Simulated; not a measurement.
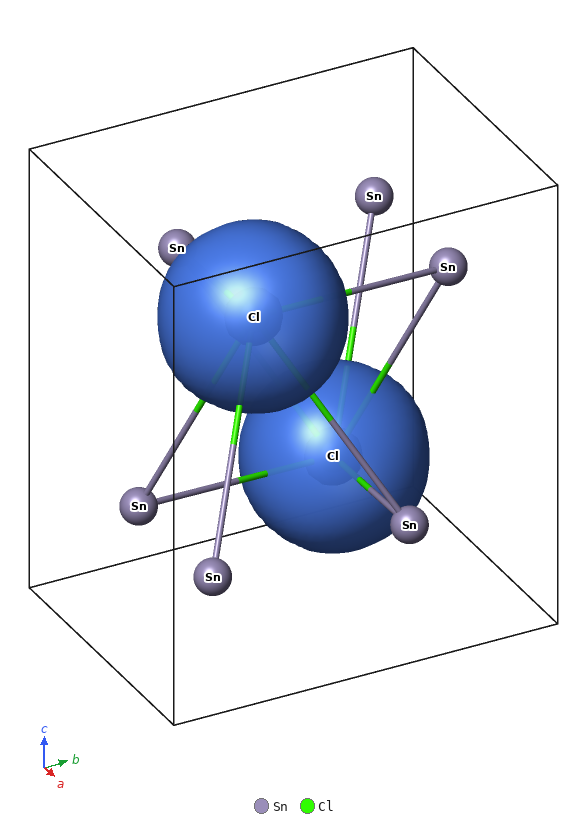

*Sn3Cl. Isosurface of the electron localisation function at 0.65 (blue), seen slightly off an axis. Core shells and regions of very low density are left out. Sticks mark near contacts.*

Space group P6₃/mmc; started from the Ni3Sn (D0_19)_194 prototype, which need not be the ambient phase.

Theory: DFT PBE, scalar-relativistic, plane waves, PAW.

In a PAW calculation such maps are meaningful between the atoms, not at the nuclei.

Input

```
crystal:
  lattice:
    - [6.700061003, 0.0, 0.0]
    - [-3.3500305015, 5.8024230355, 0.0]
    - [0.0, 0.0, 5.3778327228]
  atoms:
    - { symbol: Sn, position: [0.833, 0.666, 0.25] }
    - { symbol: Sn, position: [0.167, 0.833, 0.75] }
    - { symbol: Sn, position: [0.334, 0.167, 0.25] }
    - { symbol: Sn, position: [0.167, 0.334, 0.75] }
    - { symbol: Sn, position: [0.833, 0.167, 0.25] }
    - { symbol: Sn, position: [0.666, 0.833, 0.75] }
    - { symbol: Cl, position: [0.3333333333, 0.6666666667, 0.25] }
    - { symbol: Cl, position: [0.6666666667, 0.3333333333, 0.75] }
basis:
  ecutwfc: 420
kpoints:
  mp_grid: { grid: [6, 6, 8] }
hamiltonian:
  xc: pbe
scf:
  occupations: { method: gaussian, width: 0.1 }
output:
  forces: true
  stress: true
  eigenvalues: true
  write_density: true
  write_potential: true
  elf: true
  volumetric_format: npy
relax:
  adjacent_minimum: "off"
  f_tol: 0.01
  max_steps: 80
  cell: { stress_tol: 0.05 }
```

Run with:

```sh
dft run input.yaml --threads 1 --pin off --max-ram 2560MiB --backend cpu --events-out ev --progress --plain --runs-dir out
```

Below, planes, directions and counts refer to the conventional cell (a = 6.70 Å, b = 6.70 Å, c = 5.57 Å, α = 90.00°, β = 90.00°, γ = 120.00°).

The fields are those of the relaxed geometry.

Q: Describe the localisation domains.

A: The ELF exceeds this value in two regions wrapped around Cl (the valence shell of each), counted in one cell of 8 atoms. Regions shared between cells count once.

Values along some short contacts:
Sn–Cl (3.35 Å): the ELF is about 0.10 at the midpoint: no localised pair shows between them. Sn–Cl (3.42 Å): the ELF is about 0.10 at the midpoint (no localised pair shows between them).

The PBE cell relaxation behind this (8 atoms in its input) took 3.6 min of wall time on one thread of Intel Xeon Platinum 8488C (Sapphire Rapids), with a peak memory of 0.69 GiB. The host was shared with other jobs. The program was a development build.
